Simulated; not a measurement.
# K on Ni(111): the work function

The potential energy of an electron, averaged over planes parallel to the surface, for a clean slab of Ni(111) and one with K on its upper face (PBE). Zero is each slab's Fermi level.

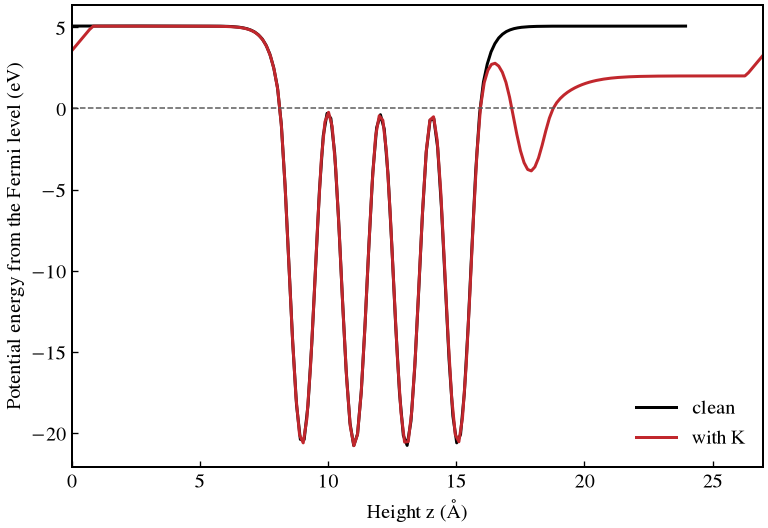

There is one K atom to 21.5 Å² of surface. K lowers the work function of the covered face from 5.07 to 2.01 eV; the bare lower face of the same slab stays at 5.07 eV. A drop means that the layer carries a dipole with its positive end outwards, of 0.36 e Å for each adsorbate. The slopes at the cell's edges are the counter-step of the dipole correction.

Values given without a source come from calculations.

Run times and hardware (PBE, spin-polarised, cutoff 420 eV), all on 4 threads of Arm Neoverse V2, shared host:

| run | formula | atoms | k-mesh | wall time |
| --- | --- | --- | --- | --- |
| relaxation of atoms | Ni | 4 | 12×12×1 | 22 s |
| relaxation of atoms and DOS | KNi16 | 17 | 6×6×1 | 4.6 min |
